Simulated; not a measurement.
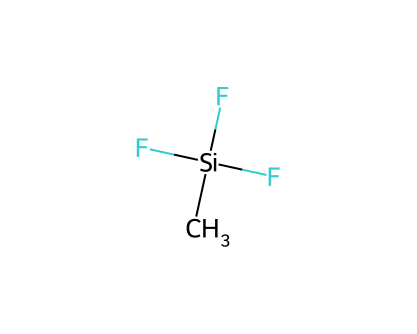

The picture comes from a calculation with the program.

A structural formula.

Q: Write the SMILES.

A: C[Si](F)(F)F

Q: What is the molecular formula?

A: CH3F3Si.

Q: An optimisation with PBE-D4/def2-SVP gave a structure of which point group?

A: C3v.

Run time: the run behind this (8 atoms in its input) took 5 s of wall time on 4 threads (processor not recorded). The program was a development build.
